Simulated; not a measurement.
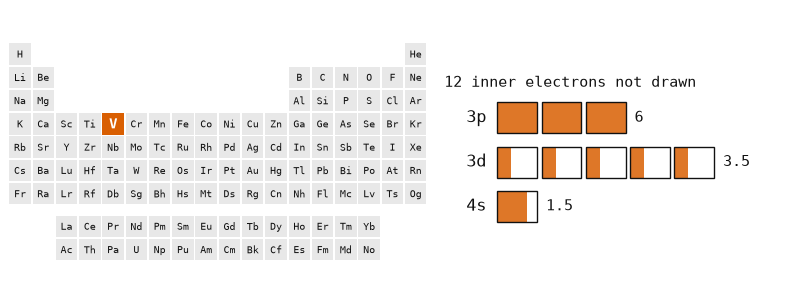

*Left, the place of vanadium in the periodic table; right, the outer shells as the input fills them: a box for each of the 2l + 1 orbitals, shaded by the share of the shell that is filled, with the electron count at the right.*

V: atomic calculation

- system: atomic vanadium (V) in the configuration [Ar] 3d3.5 4s1.5 (open shells shared over both j by 2j + 1).
- method: Dirac Kohn-Sham, PBE, spin-unpolarised, spherical densities, finite nucleus (the in-house radial solver)

### Key numbers

- outcome: converged
- total energy: −949.012488 hartree
- kinetic energy: 959.188349 hartree
- electron–nucleus energy: −2261.7989 hartree
- Hartree energy: 398.815699 hartree
- exchange–correlation energy: −45.217624 hartree
- radius at density 0.001 e/bohr³: 4.67 bohr
- SCF iterations: 15
- hardware: 1 CPU thread, shared host

### The input
```
Z 23
configuration [Ar] 3d3.5 4s1.5
relativity Dirac
functional pbe,pbe
spin unpolarised
j_filling average
nucleus finite rms 3.6002 fm
c 137.035999084
```

Energies in input and log are in hartree, lengths in bohr (the nuclear radius in fm).

### The program's output
```
1s1/2   1   2.0000        -197.03764208
2s1/2   1   2.0000         -22.05504477
2p1/2   1   2.0000         -18.57479629
2p3/2   1   4.0000         -18.31381922
3s1/2   1   2.0000          -2.50518503
3p1/2   1   2.0000          -1.56608630
3p3/2   1   4.0000          -1.53586090
3d3/2   1   1.4000          -0.13385830
3d5/2   1   2.1000          -0.13164271
4s1/2   1   1.5000          -0.15583374
Etot -949.0124884694949
Ekin 959.1883493005618
Encl -2261.798913134493
Eh 398.8156991521372
Exc -45.21762378770069
err 4.805958927015791e-10
it 15
```

### Orbitals

| orbital | occupation | energy (eV) | ⟨r⟩ (bohr) | outer maximum (bohr) |
| --- | --- | --- | --- | --- |
| 1s | 2 | −5361.7 | 0.06644 | 0.0435 |
| 2s | 2 | −600.148 | 0.3080 | 0.256 |
| 2p1/2 | 2 | −505.446 | 0.2721 | 0.207 |
| 2p3/2 | 4 | −498.344 | 0.2749 | 0.209 |
| 3s | 2 | −68.170 | 0.9515 | 0.821 |
| 3p1/2 | 2 | −42.615 | 1.017 | 0.842 |
| 3p3/2 | 4 | −41.793 | 1.025 | 0.849 |
| 4s | 1.5 | −4.240 | 3.469 | 2.83 |
| 3d3/2 | 1.4 | −3.642 | 1.555 | 0.904 |
| 3d5/2 | 2.1 | −3.582 | 1.563 | 0.907 |

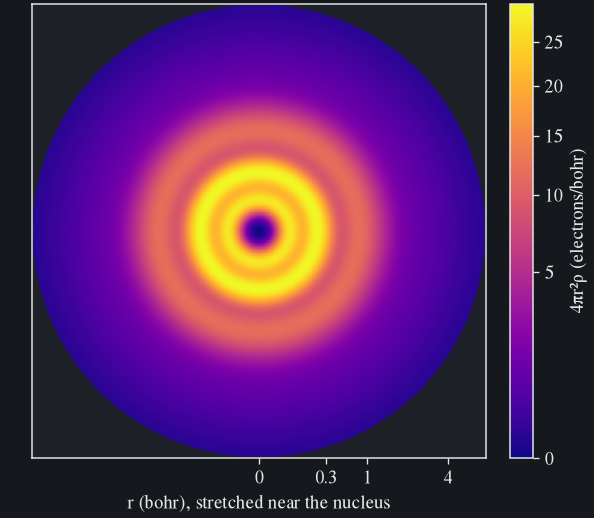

*The radial density 4πr²ρ as a disc about the nucleus, with the radius drawn as r to the power 0.4.*

There are 3 maxima, at r = 0.0458, 0.215 and 0.823 bohr, parted by minima at 0.104 and 0.530 bohr, inside which lie 2.1 and 10.5 electrons. The configuration has 4 principal shells, so not every shell has a maximum of its own.

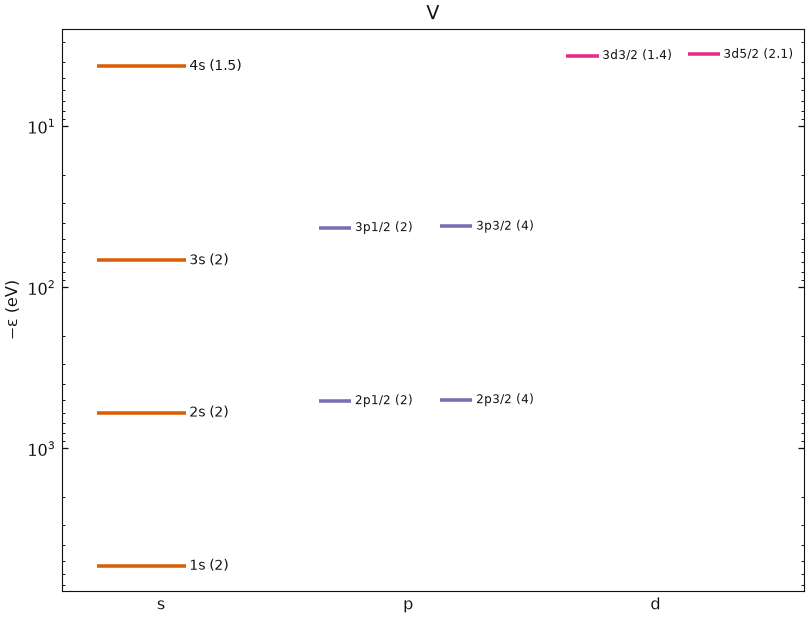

*All occupied levels, on a logarithmic scale of binding energy, are drawn (occupations in brackets, the lower j at the left of each column).*

The highest occupied level is 3d5/2 at −3.58 eV. The highest 3 occupied levels, from the top down, are 3d5/2 (−3.58 eV), 3d3/2 (−3.64 eV), 4s (−4.24 eV). Spin-orbit splittings: 3d 0.0603 eV, 3p 0.822 eV, 2p 7.10 eV.

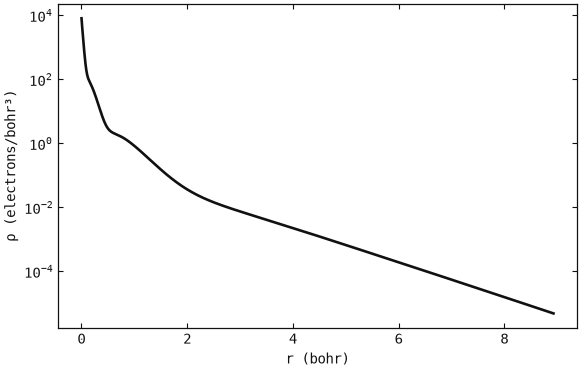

*The electron density ρ(r) on a logarithmic scale.*

The density falls from 8100 electrons/bohr³ at the inner end (r = 0.0022 bohr) to 0.001 at r = 4.67 bohr, a common measure of the size of an atom or ion. The steps in the slope mark the shells; the radial density has its minima at 0.10 and 0.53 bohr.

Cost: the run behind this took 0.1 s of wall time on one thread (processor not recorded).
